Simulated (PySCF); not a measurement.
# Geometry relaxation of CH$_{8}$OSi$_{3}$

- system: CH$_{8}$OSi$_{3}$
- method: PBE0-D3(BJ)/def2-SVP geometry optimisation, gas phase (PySCF 2.14.0)

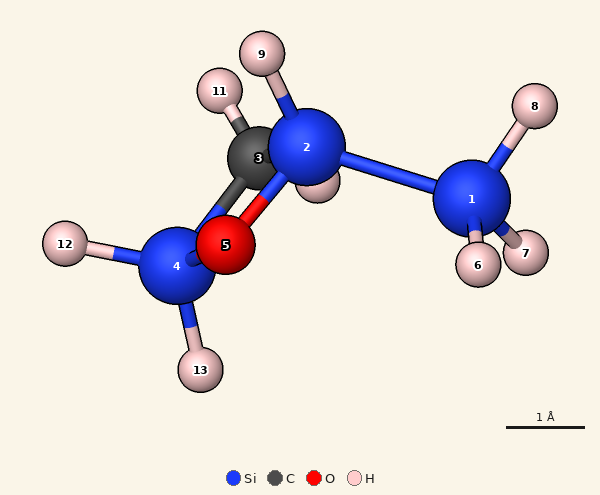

Figure 1. The structure as given in the input (ball-and-stick view, seen at a tilt; atoms are numbered from 1 in the order of the input). Bond lengths as drawn: C–H 1.08 to 1.09 Å, C–Si 1.89 to 1.94 Å, H–Si 1.43 to 1.49 Å, O–Si 1.63 to 1.69 Å and Si–Si 2.31 Å.

The input:
```
{"job": {"xc": "PBE0", "basis": "def2-SVP", "d3": "d3bj", "grid": 1, "shake": 0.01, "kind": "geom"}, "charge": 0, "multiplicity": 1}
Si     2.345510     0.028790     0.209940
Si     0.119100    -0.079390     0.831810
C     -1.217380     0.975830    -0.101100
Si    -1.740670    -0.712150    -0.776710
O     -0.561320    -1.430940     0.088060
H      2.989860    -1.233290     0.027450
H      2.555330     0.794060    -1.043580
H      3.088090     0.779640     1.238850
H     -0.226440    -0.187550     2.274170
H     -0.826180     1.682510    -0.818390
H     -1.922070     1.505070     0.537640
H     -3.051620    -1.197880    -0.283230
H     -1.546390    -0.941580    -2.195250
```

The first line tells a small driver script what to run in PySCF; the rest is the geometry in Å.

Run on 1 CPU thread, shared host.

Launch command:
```bash
OMP_NUM_THREADS=1 python <driver script> task.json out
```

Log:
```
step   0  E = -985.81740190  max force = 0.034975
step   1  E = -985.82813655  max force = 0.005670
step   2  E = -985.82854185  max force = 0.002637
step   3  E = -985.82867649  max force = 0.000892
step   4  E = -985.82871289  max force = 0.000624
step   5  E = -985.82882086  max force = 0.002073
step   6  E = -985.82895250  max force = 0.003374
step   7  E = -985.82913694  max force = 0.004642
step   8  E = -985.82925282  max force = 0.003289
step   9  E = -985.82938850  max force = 0.000485
step  10  E = -985.82939681  max force = 0.000442
optimisation converged
```

Trajectory as extended XYZ (Å, eV, eV/Å), 8 of the 11 frames kept, from step=0 to step=10:
```
13
Properties=species:S:1:pos:R:3:forces:R:3 step=0 energy=-26825.45787
Si    2.3455    0.0288    0.2099   -0.0670   1.2669   0.1355
Si    0.1191   -0.0794    0.8318   -1.2040   0.1728  -0.2510
C    -1.2174    0.9758   -0.1011    0.5069  -0.2363   0.2869
Si   -1.7407   -0.7121   -0.7767   -1.0594   0.7790   0.2283
O    -0.5613   -1.4309    0.0881    1.4778  -1.7985   0.6332
H     2.9899   -1.2333    0.0274    0.3905  -1.3129  -0.0644
H     2.5553    0.7941   -1.0436   -0.2059   0.1227  -0.2775
H     3.0881    0.7796    1.2389    0.2477   0.1984   0.3685
H    -0.2264   -0.1875    2.2742    0.3779   0.1894   0.2711
H    -0.8262    1.6825   -0.8184    0.2474   0.4775  -0.5566
H    -1.9221    1.5051    0.5376   -0.2901   0.1300   0.2966
H    -3.0516   -1.1979   -0.2832   -0.3329   0.0379  -0.2005
H    -1.5464   -0.9416   -2.1953   -0.0890  -0.0270  -0.8701
13
Properties=species:S:1:pos:R:3:forces:R:3 step=1 energy=-26825.74997
Si    2.3585    0.1229    0.2676    0.0099  -0.0632  -0.1067
Si    0.0965   -0.1435    0.8233   -0.0713  -0.0270   0.0099
C    -1.1824    0.9333   -0.1094    0.0786   0.0443   0.1227
Si   -1.7671   -0.7386   -0.7918    0.2225  -0.1905   0.0447
O    -0.5386   -1.5478    0.0868   -0.2916   0.2164  -0.1728
H     2.9741   -1.2350    0.0991   -0.0040   0.1057   0.0029
H     2.4400    0.8766   -1.0228    0.0586  -0.0388  -0.0366
H     3.1221    0.8845    1.3023   -0.0240   0.0108   0.0376
H    -0.0700   -0.1761    2.3137   -0.0784   0.0096  -0.0716
H    -0.7705    1.6422   -0.8463    0.0028  -0.0948   0.0113
H    -1.8892    1.4774    0.5362   -0.0302  -0.0509  -0.0131
H    -3.1393   -1.1828   -0.4048    0.0465   0.0405   0.0933
H    -1.6327   -0.9327   -2.2690    0.0806   0.0378   0.0783
13
Properties=species:S:1:pos:R:3:forces:R:3 step=3 energy=-26825.76467
Si    2.3520    0.1189    0.2525   -0.0118   0.0213   0.0071
Si    0.0878   -0.1523    0.8225    0.0427  -0.0093  -0.0066
C    -1.1783    0.9311   -0.0982   -0.0057   0.0459   0.0123
Si   -1.7602   -0.7350   -0.7944   -0.0126  -0.0226   0.0137
O    -0.5538   -1.5487    0.0804   -0.0055  -0.0184  -0.0064
H     2.9980   -1.2209    0.1125    0.0125  -0.0141   0.0142
H     2.4666    0.8464   -1.0509   -0.0091  -0.0128  -0.0041
H     3.0802    0.9024    1.2992   -0.0084   0.0124  -0.0061
H    -0.1027   -0.1827    2.3056    0.0007  -0.0146   0.0070
H    -0.7605    1.6339   -0.8341    0.0034   0.0007  -0.0102
H    -1.8969    1.4652    0.5415   -0.0044  -0.0054  -0.0039
H    -3.1296   -1.1626   -0.3859   -0.0071   0.0101  -0.0050
H    -1.6013   -0.9155   -2.2658    0.0052   0.0068  -0.0119
13
Properties=species:S:1:pos:R:3:forces:R:3 step=4 energy=-26825.76566
Si    2.3509    0.1182    0.2524   -0.0022   0.0112   0.0123
Si    0.0881   -0.1564    0.8220    0.0220  -0.0043  -0.0008
C    -1.1767    0.9314   -0.0962    0.0000   0.0125  -0.0024
Si   -1.7593   -0.7342   -0.7956   -0.0321   0.0154  -0.0055
O    -0.5559   -1.5511    0.0776    0.0204  -0.0219   0.0119
H     3.0071   -1.2186    0.1258    0.0067  -0.0082   0.0167
H     2.4648    0.8340   -1.0572   -0.0101  -0.0087  -0.0043
H     3.0694    0.9151    1.2957   -0.0040   0.0136  -0.0104
H    -0.1049   -0.1893    2.3047    0.0083  -0.0165   0.0057
H    -0.7577    1.6338   -0.8319   -0.0002   0.0034  -0.0038
H    -1.8973    1.4636    0.5426    0.0014   0.0012   0.0011
H    -3.1303   -1.1571   -0.3875   -0.0058   0.0024  -0.0132
H    -1.5968   -0.9092   -2.2675   -0.0045  -0.0001  -0.0075
13
Properties=species:S:1:pos:R:3:forces:R:3 step=6 energy=-26825.77218
Si    2.3445    0.1134    0.2621    0.0309  -0.0292   0.0091
Si    0.0893   -0.1925    0.8188   -0.0960  -0.0257   0.0377
C    -1.1625    0.9298   -0.0778    0.0116  -0.1333  -0.0568
Si   -1.7562   -0.7215   -0.8143   -0.0445   0.1735  -0.0706
O    -0.5707   -1.5692    0.0479    0.0879   0.0080   0.0583
H     3.0833   -1.1876    0.2803   -0.0179   0.0229   0.0195
H     2.4407    0.7025   -1.1098    0.0040   0.0015  -0.0079
H     2.9831    1.0506    1.2387    0.0114   0.0158  -0.0206
H    -0.1130   -0.2600    2.2999    0.0288  -0.0114  -0.0062
H    -0.7339    1.6361   -0.8048   -0.0153   0.0194   0.0261
H    -1.8897    1.4500    0.5623    0.0258   0.0323   0.0186
H    -3.1412   -1.1195   -0.4288    0.0087  -0.0395  -0.0223
H    -1.5726   -0.8516   -2.2897   -0.0354  -0.0345   0.0150
13
Properties=species:S:1:pos:R:3:forces:R:3 step=7 energy=-26825.77719
Si    2.3363    0.1098    0.2804    0.0392  -0.0371  -0.0116
Si    0.0874   -0.2380    0.8163   -0.1571  -0.0665   0.0702
C    -1.1474    0.9241   -0.0523    0.0010  -0.1945  -0.0903
Si   -1.7511   -0.7000   -0.8453   -0.0121   0.2387  -0.0785
O    -0.5850   -1.5873    0.0040    0.0981   0.0436   0.0605
H     3.1705   -1.1115    0.5096   -0.0317   0.0324   0.0073
H     2.4274    0.4994   -1.1611    0.0234   0.0057  -0.0070
H     2.8647    1.2289    1.1220    0.0208   0.0094  -0.0158
H    -0.1227   -0.3573    2.2933    0.0302   0.0072  -0.0107
H    -0.7080    1.6437   -0.7596   -0.0197   0.0319   0.0441
H    -1.8769    1.4303    0.5961    0.0345   0.0445   0.0229
H    -3.1495   -1.0843   -0.4967    0.0185  -0.0642  -0.0127
H    -1.5446   -0.7776   -2.3219   -0.0452  -0.0510   0.0216
13
Properties=species:S:1:pos:R:3:forces:R:3 step=9 energy=-26825.78404
Si    2.3333    0.1136    0.2906   -0.0143   0.0092  -0.0042
Si    0.0782   -0.2466    0.8198    0.0039  -0.0137  -0.0109
C    -1.1569    0.9200   -0.0408   -0.0122   0.0250   0.0119
Si   -1.7455   -0.6819   -0.8706    0.0161  -0.0206   0.0076
O    -0.5749   -1.5784   -0.0249   -0.0044   0.0106  -0.0205
H     3.1781   -1.0694    0.6363    0.0041  -0.0082   0.0029
H     2.4525    0.3886   -1.1757    0.0014  -0.0088   0.0002
H     2.8398    1.3069    1.0398    0.0009  -0.0027   0.0017
H    -0.1269   -0.3915    2.2940    0.0005   0.0129   0.0035
H    -0.7186    1.6669   -0.7195    0.0084   0.0031   0.0052
H    -1.8790    1.4180    0.6234   -0.0113  -0.0087  -0.0080
H    -3.1352   -1.1124   -0.5411    0.0030  -0.0029   0.0135
H    -1.5435   -0.7536   -2.3465    0.0039   0.0049  -0.0031
13
Properties=species:S:1:pos:R:3:forces:R:3 step=10 energy=-26825.78427
Si    2.3325    0.1140    0.2922   -0.0071   0.0056  -0.0040
Si    0.0777   -0.2489    0.8189    0.0032  -0.0007  -0.0060
C    -1.1588    0.9199   -0.0374   -0.0063   0.0218   0.0108
Si   -1.7433   -0.6794   -0.8749    0.0090  -0.0227   0.0052
O    -0.5721   -1.5776   -0.0323   -0.0021   0.0031  -0.0165
H     3.1820   -1.0582    0.6631    0.0023  -0.0058   0.0022
H     2.4567    0.3616   -1.1785    0.0006  -0.0054   0.0005
H     2.8301    1.3230    1.0217    0.0009  -0.0024   0.0014
H    -0.1278   -0.3981    2.2926   -0.0006   0.0088   0.0032
H    -0.7207    1.6715   -0.7111    0.0059   0.0007   0.0025
H    -1.8832    1.4131    0.6279   -0.0092  -0.0094  -0.0056
H    -3.1315   -1.1153   -0.5462    0.0013   0.0006   0.0090
H    -1.5403   -0.7452   -2.3510    0.0023   0.0059  -0.0026
```

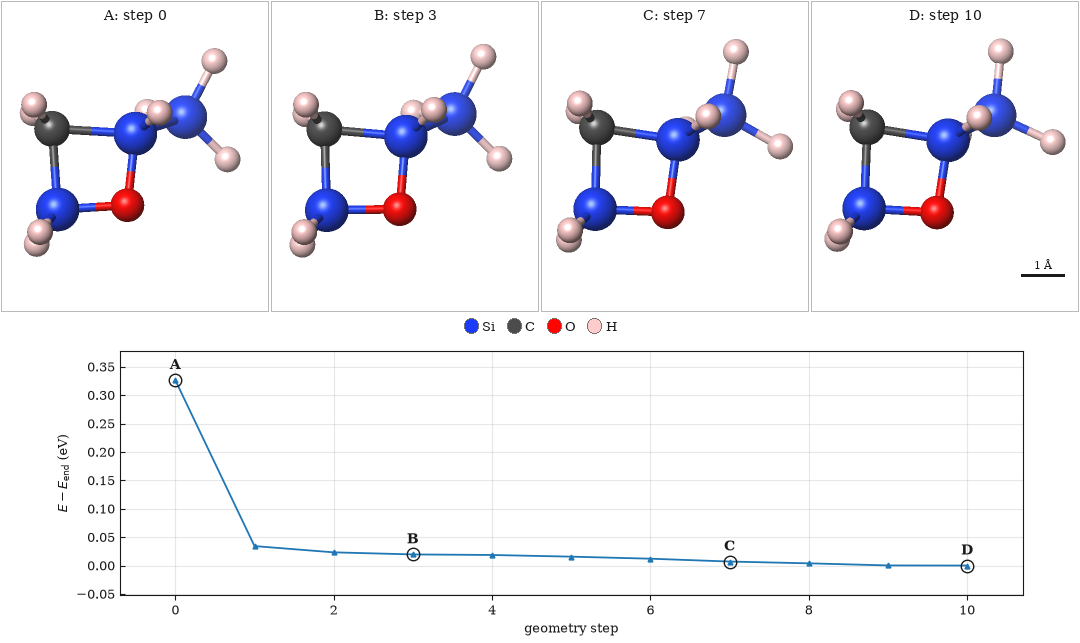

Figure 2. Frames of the relaxation (ball-and-stick view, seen at a tilt) above the curves, on which the letters mark them (steps are counted from 0).

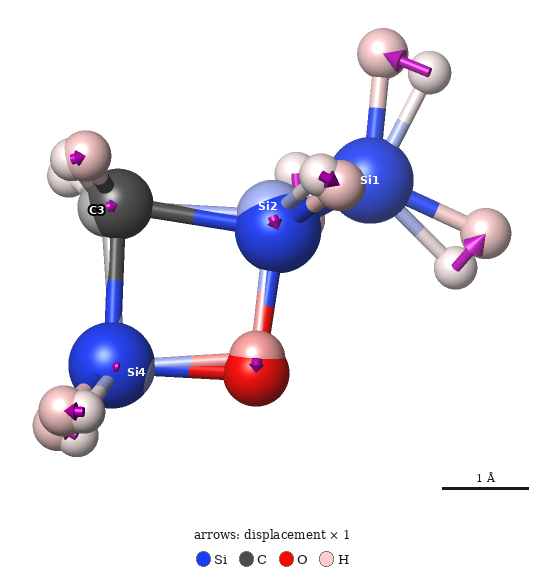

Figure 3. Start (faint) and end (solid) with the displacements as pink arrows, at true length (ball-and-stick view, seen at a tilt). The two geometries are laid on each other by the best rigid fit. H8 moves most after the best rigid fit: 0.62 Å. Largest moves by element: H 0.62 Å, O 0.17 Å, Si 0.17 Å, C 0.13 Å. Among the contacts that change: Si4–O5 1.630 → 1.700 Å, Si1–H6 1.429 → 1.494 Å, Si4–H13 1.450 → 1.491 Å, Si2–C3 1.942 → 1.905 Å. Among the angles that change: Si1–Si2–H9 119.2° → 111.7°, O5–Si2–H9 106.0° → 111.2°, Si1–Si2–C3 120.5° → 115.4°. The energy falls by 0.326 eV in 10 geometry steps. The largest force component goes from 1.8 to 0.023 eV/Å. (Atoms are counted from 1 in the order of the input.)

Summary:

```json
{"quantity": "outcome", "value": "converged"}
{"quantity": "total energy", "value": "−985.829397 hartree"}
{"quantity": "dipole moment", "value": "1.71 D"}
{"quantity": "point group", "value": "C1"}
{"quantity": "wall time", "value": "33 s"}
{"quantity": "peak memory", "value": "0.52 GiB"}
```

Hardware used: one thread of AMD EPYC 9R45. The machine was shared with other jobs.
